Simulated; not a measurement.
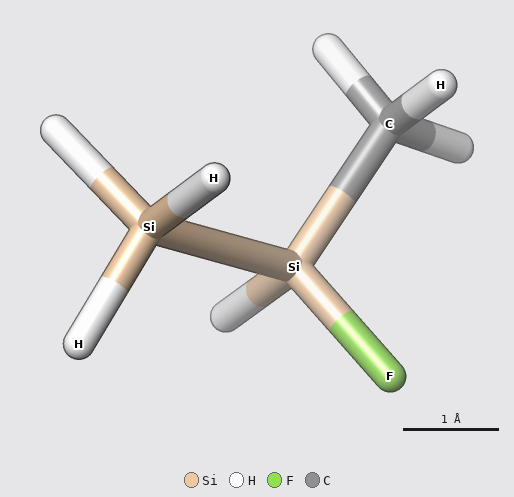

*The input geometry (stick view, seen at a tilt).*

# CH₇FSi₂: nudged elastic band

The run: nudged elastic band of CH₇FSi₂. Method and program: RHF/6-31G*.

It belongs to a series of runs on one base structure; here: band between the two ends.

Log:
```
Engine: dft, aarch64-unknown-linux-gnu
Functional definition: HF
  exchange = exact_x
  correlation = 0
884 factors; integrals over basis functions are off by at most 5.9e-4 eV
mean field evaluation 1: about -19570.0684 eV, gradient 3.0e1 eV
mean field evaluation 2: about -19570.1294 eV, gradient 3.0e1 eV
mean field evaluation 4: about -19572.4712 eV, gradient 3.0e0 eV
mean field evaluation 8: about -19572.5085 eV, gradient 1.6e-1 eV
mean field -19572.50868333 eV, -719.2764273897 hartree, gradient 2.6e-5 eV, S^2 0.000000; 0 other end points of the search recorded, 0 dependent functions left out
the calculation of the forces begins
reference -19572.50868333 eV, -719.2764273897 hartree; 25, 25 occupied and 57, 57 virtual orbitals, 884 factors
884 factors; integrals over basis functions are off by at most 7.7e-4 eV
mean field evaluation 16: about -19570.6793 eV, gradient 3.0e0 eV
mean field -19570.72262430 eV, -719.2107909309 hartree, gradient 1.9e-5 eV, S^2 0.000000; 0 other end points of the search recorded, 0 dependent functions left out
[... from here on the field's lines of each further geometry are left out, up to the last ...]
NEB iter   1: max|band force component| = 1.453e1 eV/Å  barrier→ = 5.6101 eV  barrier← = 3.8240 eV  Δτ_max = 0.2000 Å  (234 SCF iters)
NEB iter   2: max|band force component| = 6.553e0 eV/Å  barrier→ = 4.3655 eV  barrier← = 2.5795 eV  Δτ_max = 0.2000 Å  (157 SCF iters)
NEB iter   3: max|band force component| = 3.906e0 eV/Å  barrier→ = 4.1610 eV  barrier← = 2.3749 eV  Δτ_max = 0.2000 Å  (156 SCF iters)
NEB iter   4: max|band force component| = 1.433e0 eV/Å  barrier→ = 3.5562 eV  barrier← = 1.7702 eV  Δτ_max = 0.2000 Å  (155 SCF iters)
NEB iter   5: max|band force component| = 2.256e0 eV/Å  barrier→ = 3.2423 eV  barrier← = 1.4562 eV  Δτ_max = 0.0998 Å  (151 SCF iters)
NEB iter   6: max|band force component| = 8.259e-1 eV/Å  barrier→ = 3.0053 eV  barrier← = 1.2192 eV  Δτ_max = 0.2000 Å  (152 SCF iters)
NEB iter   7: max|band force component| = 6.085e-1 eV/Å  barrier→ = 2.8810 eV  barrier← = 1.0949 eV  CI = image 3  Δτ_max = 0.1974 Å  (152 SCF iters)
NEB iter   8: max|band force component| = 5.752e-1 eV/Å  barrier→ = 2.9567 eV  barrier← = 1.1707 eV  CI = image 3  Δτ_max = 0.2000 Å  (144 SCF iters)
NEB iter   9: max|band force component| = 8.770e-1 eV/Å  barrier→ = 2.9507 eV  barrier← = 1.1646 eV  CI = image 3  Δτ_max = 0.0997 Å  (150 SCF iters)
NEB iter  10: max|band force component| = 3.052e-1 eV/Å  barrier→ = 2.9714 eV  barrier← = 1.1853 eV  CI = image 3  Δτ_max = 0.0994 Å  (152 SCF iters)
NEB iter  11: max|band force component| = 1.032e-1 eV/Å  barrier→ = 2.9572 eV  barrier← = 1.1711 eV  CI = image 3  Δτ_max = 0.1984 Å  (151 SCF iters)
NEB iter  12: max|band force component| = 1.694e-1 eV/Å  barrier→ = 2.9448 eV  barrier← = 1.1588 eV  CI = image 3  Δτ_max = 0.0947 Å  (147 SCF iters)
NEB iter  13: max|band force component| = 1.582e-1 eV/Å  barrier→ = 2.9445 eV  barrier← = 1.1585 eV  CI = image 3  Δτ_max = 0.0531 Å  (150 SCF iters)
NEB iter  14: max|band force component| = 8.648e-2 eV/Å  barrier→ = 2.9422 eV  barrier← = 1.1561 eV  CI = image 3  Δτ_max = 0.0475 Å  (134 SCF iters)
NEB iter  15: max|band force component| = 5.953e-2 eV/Å  barrier→ = 2.9418 eV  barrier← = 1.1557 eV  CI = image 3  Δτ_max = 0.0313 Å  (135 SCF iters)
NEB iter  16: max|band force component| = 3.454e-2 eV/Å  barrier→ = 2.9415 eV  barrier← = 1.1554 eV  CI = image 3  Δτ_max = 0.0302 Å  (132 SCF iters)
the calculation of the forces begins
reference -19570.70284115 eV, -719.2100639136 hartree; 25, 25 occupied and 57, 57 virtual orbitals, 884 factors
884 factors; integrals over basis functions are off by at most 7.0e-4 eV
mean field evaluation 672: about -19569.5676 eV, gradient 1.5e-3 eV
mean field -19569.56760419 eV, -719.1683447245 hartree, gradient 2.3e-5 eV, S^2 0.000000; 1 other end points of the search recorded, 0 dependent functions left out
the calculation of the forces begins
reference -19569.56760419 eV, -719.1683447245 hartree; 25, 25 occupied and 57, 57 virtual orbitals, 884 factors
NEB iter  17: max|band force component| = 3.454e-2 eV/Å  barrier→ = 2.9411 eV  barrier← = 1.1550 eV  CI = image 3  Δτ_max = 0.0000 Å  (196 SCF iters)
```

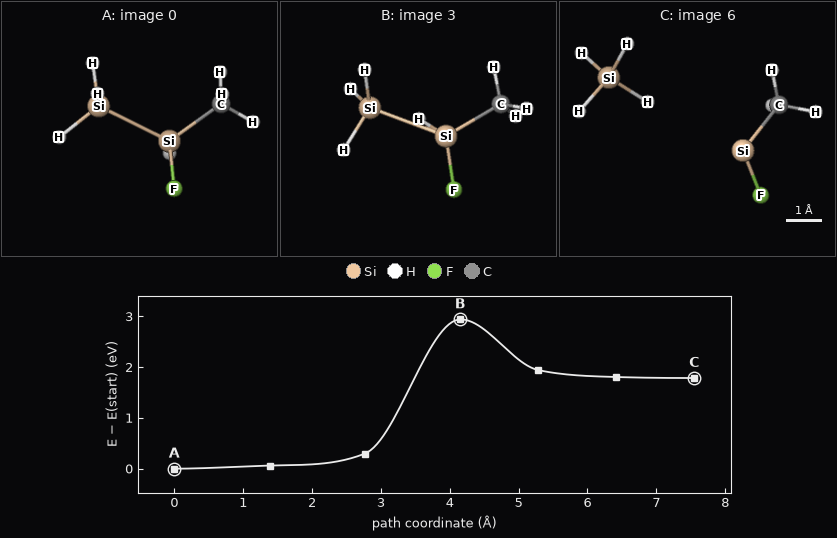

*Images of the last band (counted from 0; ball-and-stick, seen at a tilt) above the energy along the path; the line is a cubic interpolation that uses the forces.*

The highest image is number 3, 2.941 eV above the start and 1.155 eV above the end (the climbing image); the end lies 1.786 eV above the start. The path is 7.55 Å long. The band converged in 17 iterations.

```
Total energy: -19569.56760419 eV, -719.1683447245 hartree
Atom 0 at    -0.322026     0.100609     0.225199 Å, force     0.008389     0.009959     0.001382 eV/Å
Atom 1 at     1.127788     0.015065     2.123542 Å, force    -0.011628    -0.008177     0.003423 eV/Å
Atom 2 at     0.248790    -0.503657     3.185538 Å, force     0.007849     0.006378     0.010887 eV/Å
Atom 3 at     2.401737    -0.721643     2.299706 Å, force    -0.004910    -0.004003    -0.000611 eV/Å
Atom 4 at     1.445659     1.446429     2.217772 Å, force    -0.003994    -0.002959    -0.008883 eV/Å
Atom 5 at     1.189079    -0.571411     0.491357 Å, force     0.002726     0.005451    -0.011196 eV/Å
Atom 6 at     0.105891     1.185738    -0.889198 Å, force    -0.002978    -0.005126     0.007260 eV/Å
Atom 7 at    -0.921643    -1.431790    -0.709014 Å, force     0.003132     0.002023     0.000000 eV/Å
Atom 8 at    -0.888507    -2.301771    -0.058558 Å, force    -0.000175     0.000483    -0.000015 eV/Å
Atom 9 at    -1.953922    -1.293911    -1.016391 Å, force     0.001581    -0.001855    -0.001344 eV/Å
Atom 10 at    -0.331147    -1.637655    -1.594452 Å, force     0.000008    -0.002175    -0.000903 eV/Å
Dipole moment:    -0.083678    -0.295427     0.186433 e Å
this run last wrote the band of iteration 17 to [file]; this run last wrote the band within `neb.f_tol` of iteration 16 to [file]
```

The last band as extended XYZ (Å, eV, eV/Å):
```
11
Properties=species:S:1:pos:R:3:forces:R:3 image=0 energy=-19572.50868
Si    0.2190    0.0449   -0.0435    0.0025  -0.0054   0.0037
Si    1.0384   -0.0641    2.1573   -0.0084  -0.0019   0.0024
H    -0.0549   -0.3142    3.1209   -0.0012  -0.0028  -0.0008
H     2.0117   -1.1744    2.2623    0.0011  -0.0005  -0.0048
H     1.7202    1.1929    2.5292    0.0055   0.0002   0.0008
H     1.3294    0.3028   -0.9833   -0.0063   0.0101  -0.0008
F    -0.7907    1.2917   -0.1479    0.0070   0.0037  -0.0099
C    -0.7013   -1.5058   -0.5696   -0.0023  -0.0027   0.0049
H    -1.5315   -1.7258    0.0950   -0.0020  -0.0016  -0.0011
H    -1.1006   -1.3944   -1.5738    0.0002   0.0000   0.0018
H    -0.0382   -2.3675   -0.5712    0.0038   0.0010   0.0037
11
Properties=species:S:1:pos:R:3:forces:R:3 image=1 energy=-19572.44714
Si    0.3377   -0.0373   -0.0726    0.0046  -0.0304   0.0018
Si    0.9704   -0.0094    2.1925    0.0046  -0.0056  -0.0156
H    -0.1620   -0.3550    3.0787   -0.0068   0.0051  -0.0050
H     2.0433   -1.0069    2.4034   -0.0064  -0.0112   0.0115
H     1.4855    1.3219    2.5747    0.0090  -0.0096   0.0020
H     1.5482    0.0075   -0.9176   -0.0043   0.0193  -0.0194
F    -0.4924    1.3047   -0.3791   -0.0240   0.0277   0.0006
C    -0.7351   -1.5111   -0.5657    0.0124   0.0105   0.0269
H    -1.0677   -2.0969    0.2851   -0.0081   0.0069   0.0191
H    -1.6218   -1.1565   -1.0836   -0.0014   0.0039  -0.0213
H    -0.2043   -2.1751   -1.2404    0.0203  -0.0166  -0.0005
11
Properties=species:S:1:pos:R:3:forces:R:3 image=2 energy=-19572.21012
Si    0.2764   -0.1567    0.0356    0.3551  -0.1614  -0.1213
Si    0.9375    0.0712    2.2721   -0.0999   0.0296   0.0888
H     0.0432   -0.4286    3.3295   -0.1217   0.0783   0.0911
H     2.2037   -0.6979    2.3452   -0.1220  -0.0095   0.0252
H     1.2773    1.4930    2.4822   -0.0626   0.0269   0.1319
H     1.6189   -0.5393   -0.4077    0.2582   0.0168  -0.5438
F    -0.0906    1.2501   -0.6455   -0.1046   0.0236   0.1368
C    -0.8846   -1.4652   -0.6543    0.0086  -0.0127   0.0355
H    -0.9099   -2.3584   -0.0385   -0.0093  -0.0297   0.0317
H    -1.9042   -1.1381   -0.8252    0.0041   0.1008   0.1411
H    -0.4660   -1.7442   -1.6178   -0.1060  -0.0627  -0.0170
11
Properties=species:S:1:pos:R:3:forces:R:3 image=3 energy=-19569.56760
Si   -0.3220    0.1006    0.2252    0.0084   0.0100   0.0014
Si    1.1278    0.0151    2.1235   -0.0116  -0.0082   0.0034
H     0.2488   -0.5037    3.1855    0.0078   0.0064   0.0109
H     2.4017   -0.7216    2.2997   -0.0049  -0.0040  -0.0006
H     1.4457    1.4464    2.2178   -0.0040  -0.0030  -0.0089
H     1.1891   -0.5714    0.4914    0.0027   0.0055  -0.0112
F     0.1059    1.1857   -0.8892   -0.0030  -0.0051   0.0073
C    -0.9216   -1.4318   -0.7090    0.0031   0.0020   0.0000
H    -0.8885   -2.3018   -0.0586   -0.0002   0.0005   0.0000
H    -1.9539   -1.2939   -1.0164    0.0016  -0.0019  -0.0013
H    -0.3311   -1.6377   -1.5945    0.0000  -0.0022  -0.0009
11
Properties=species:S:1:pos:R:3:forces:R:3 image=4 energy=-19570.56698
Si   -0.9160    0.3547   -0.0580   -0.1822   0.0723  -0.0833
Si    1.4684   -0.0942    2.2519    0.0995  -0.0295   0.0440
H     0.3894   -0.5764    3.1308    0.0352  -0.0141  -0.0145
H     2.7502   -0.7089    2.6229    0.0941   0.0009   0.0996
H     1.5504    1.3739    2.2942    0.0323  -0.0217   0.0207
H     1.1874   -0.5215    0.8601   -0.0003   0.0157   0.1064
F     0.0098    1.0961   -1.1475   -0.0243  -0.0231  -0.0798
C    -1.0331   -1.3915   -0.8081   -0.0321   0.0004  -0.0341
H    -0.9767   -2.1610   -0.0402   -0.0132   0.0376   0.0074
H    -2.0267   -1.4752   -1.2514   -0.0218  -0.0549  -0.0648
H    -0.3013   -1.6099   -1.5792    0.0131   0.0163  -0.0016
11
Properties=species:S:1:pos:R:3:forces:R:3 image=5 energy=-19570.70284
Si   -1.1688    0.4298   -0.3855   -0.0050   0.0161  -0.0066
Si    1.6640   -0.0976    2.4711    0.0075  -0.0012   0.0100
H     0.5875   -0.6420    3.3183    0.0068  -0.0004   0.0055
H     2.9568   -0.6903    2.8568    0.0074   0.0006   0.0103
H     1.7171    1.3683    2.6052    0.0086  -0.0002   0.0097
H     1.3820   -0.4436    1.0614    0.0084   0.0014   0.0065
F    -0.3694    1.0701   -1.6279   -0.0215  -0.0044  -0.0140
C    -1.1500   -1.3968   -0.9163    0.0026  -0.0111   0.0002
H    -1.2650   -2.0635   -0.0653   -0.0128   0.0036  -0.0028
H    -2.0000   -1.5763   -1.5782   -0.0039  -0.0028  -0.0204
H    -0.2526   -1.6719   -1.4640    0.0019  -0.0015   0.0016
11
Properties=species:S:1:pos:R:3:forces:R:3 image=6 energy=-19570.72262
Si   -1.2758    0.4703   -0.6548    0.0110   0.0075  -0.0287
Si    1.8529   -0.0803    2.6634    0.0009  -0.0004   0.0003
H     0.6760   -0.7155    3.2853    0.0027   0.0022  -0.0006
H     3.0834   -0.7239    3.1601   -0.0026   0.0017  -0.0008
H     1.8752    1.3570    2.9897    0.0003  -0.0035  -0.0006
H     1.7756   -0.2490    1.1974   -0.0006   0.0009   0.0029
F    -0.8130    0.9775   -2.1120   -0.0079  -0.0054   0.0253
C    -1.2699   -1.4000   -0.9975   -0.0124  -0.0068  -0.0074
H    -1.5357   -1.9810   -0.1189    0.0040  -0.0019  -0.0056
H    -1.9769   -1.6412   -1.7924    0.0068   0.0033   0.0092
H    -0.2902   -1.7280   -1.3448   -0.0024   0.0024   0.0060
```

The run was set up as follows.

The input:
```yaml
crystal:
  periodic: [false, false, false]
  atoms:
    - { symbol: Si, position_ang: [0.218978, 0.044902, -0.043475] }
    - { symbol: Si, position_ang: [1.038447, -0.064127, 2.157327] }
    - { symbol: H, position_ang: [-0.05487, -0.314198, 3.1209] }
    - { symbol: H, position_ang: [2.011655, -1.174431, 2.262281] }
    - { symbol: H, position_ang: [1.720245, 1.192866, 2.529236] }
    - { symbol: H, position_ang: [1.329419, 0.302793, -0.983273] }
    - { symbol: F, position_ang: [-0.790698, 1.29169, -0.147851] }
    - { symbol: C, position_ang: [-0.701281, -1.505819, -0.569588] }
    - { symbol: H, position_ang: [-1.531453, -1.72582, 0.09501] }
    - { symbol: H, position_ang: [-1.100573, -1.394362, -1.573822] }
    - { symbol: H, position_ang: [-0.038169, -2.367493, -0.571244] }
basis:
  gaussian: { orbitals: "6-31G*" }
hamiltonian:
  xc: hf
neb:
  order_check: false
  images: 5
  f_tol: 0.05
  max_iterations: 60
  final_atoms:
    - { symbol: Si, position_ang: [-1.27576259, 0.4702904, -0.65479908] }
    - { symbol: Si, position_ang: [1.85294808, -0.08027185, 2.66339636] }
    - { symbol: H, position_ang: [0.67601699, -0.71548618, 3.28532603] }
    - { symbol: H, position_ang: [3.08344006, -0.72391379, 3.16013938] }
    - { symbol: H, position_ang: [1.87515596, 1.35701844, 2.98967971] }
    - { symbol: H, position_ang: [1.77562043, -0.24902405, 1.19743922] }
    - { symbol: F, position_ang: [-0.81295949, 0.9775158, -2.11196983] }
    - { symbol: C, position_ang: [-1.26987648, -1.39997725, -0.99749806] }
    - { symbol: H, position_ang: [-1.53573006, -1.98096279, -0.11893389] }
    - { symbol: H, position_ang: [-1.97692774, -1.64122846, -1.79244119] }
    - { symbol: H, position_ang: [-0.29022518, -1.72795927, -1.34483765] }
  initial_path:
    images:
      - { positions_ang: [[0.218978, 0.044902, -0.043475], [1.038447, -0.064127, 2.157327], [-0.05487, -0.314198, 3.1209], [2.011655, -1.174431, 2.262281], [1.720245, 1.192866, 2.529236], [1.329419, 0.302793, -0.983273], [-0.790698, 1.29169, -0.147851], [-0.701281, -1.505819, -0.569588], [-1.531453, -1.72582, 0.09501], [-1.100573, -1.394362, -1.573822], [-0.038169, -2.367493, -0.571244]] }
      - { positions_ang: [[0.14655916, 0.03083989, -0.0283472], [1.12782684, -0.0452313, 2.11818029], [-0.03979776, -0.34793237, 2.92134014], [2.11255888, -1.09817419, 2.34996597], [1.68402186, 1.23928402, 2.53081905], [1.43973352, 0.20227331, -0.63196857], [-0.77546658, 1.29547231, -0.27306107], [-0.76041204, -1.51045158, -0.58965402], [-1.48118493, -1.82887942, 0.13517307], [-1.279307, -1.33726118, -1.51066531], [-0.07283196, -2.31393848, -0.74628134]] }
      - { positions_ang: [[0.07414033, 0.01677778, -0.0132194], [1.21720668, -0.0263356, 2.07903358], [-0.02472552, -0.38166675, 2.72178029], [2.21346276, -1.02191738, 2.43765094], [1.64779872, 1.28570204, 2.53240209], [1.55004804, 0.10175361, -0.28066414], [-0.76023517, 1.29925462, -0.39827114], [-0.81954307, -1.51508416, -0.60972004], [-1.43091685, -1.93193884, 0.17533615], [-1.45804099, -1.28016035, -1.44750863], [-0.10749492, -2.26038396, -0.92131869]] }
      - { positions_ang: [[0.00172149, 0.00271566, 0.0019084], [1.30658652, -0.0074399, 2.03988686], [-0.00965327, -0.41540112, 2.52222043], [2.31436664, -0.94566056, 2.52533591], [1.61157558, 1.33212006, 2.53398514], [1.66036256, 0.00123392, 0.07064028], [-0.74500375, 1.30303692, -0.52348121], [-0.87867411, -1.51971674, -0.62978607], [-1.38064878, -2.03499827, 0.21549922], [-1.63677499, -1.22305953, -1.38435194], [-0.14215788, -2.20682943, -1.09635603]] }
      - { positions_ang: [[-0.42410654, 0.15857391, -0.21699409], [1.48870704, -0.03171722, 2.24772336], [0.21890348, -0.51542948, 2.77658896], [2.57072444, -0.87174497, 2.73693707], [1.69943571, 1.34041952, 2.68588333], [1.69878185, -0.0821854, 0.44623993], [-0.76765566, 1.19452988, -1.05297742], [-1.0090749, -1.47980358, -0.75235673], [-1.43234254, -2.01698644, 0.10402152], [-1.75015924, -1.36244917, -1.52038169], [-0.19151365, -2.04720605, -1.17918324]] }
      - { positions_ang: [[-0.84993456, 0.31443216, -0.43589659], [1.67082756, -0.05599453, 2.45555986], [0.44746024, -0.61545783, 3.03095749], [2.82708225, -0.79782938, 2.94853822], [1.78729583, 1.34871898, 2.83778152], [1.73720114, -0.16560473, 0.82183958], [-0.79030758, 1.08602284, -1.58247362], [-1.13947569, -1.43989041, -0.87492739], [-1.4840363, -1.99897462, -0.00745618], [-1.86354349, -1.50183882, -1.65641144], [-0.24086941, -1.88758266, -1.26201044]] }
      - { positions_ang: [[-1.27576259, 0.4702904, -0.65479908], [1.85294808, -0.08027185, 2.66339636], [0.67601699, -0.71548618, 3.28532603], [3.08344006, -0.72391379, 3.16013938], [1.87515596, 1.35701844, 2.98967971], [1.77562043, -0.24902405, 1.19743922], [-0.81295949, 0.9775158, -2.11196983], [-1.26987648, -1.39997725, -0.99749806], [-1.53573006, -1.98096279, -0.11893389], [-1.97692774, -1.64122846, -1.79244119], [-0.29022518, -1.72795927, -1.34483765]] }
```

Command:
```bash
dft run input.yaml --threads 1 --pin off --max-ram 2048MiB --backend cpu --events-out ev --progress --plain --runs-dir out
```

Results in brief:

```json
{"quantity": "outcome", "value": "converged"}
{"quantity": "highest image above the start", "value": "2.941 eV"}
{"quantity": "highest image above the end", "value": "1.155 eV"}
{"quantity": "hardware", "value": "1 thread of Arm Neoverse V1, 24 GiB of memory available, shared host"}
{"quantity": "wall time", "value": "2.3 min"}
{"quantity": "peak memory", "value": "0.15 GiB"}
```

Remarks:

Whether the highest image is a saddle point, and of what order, was not checked.
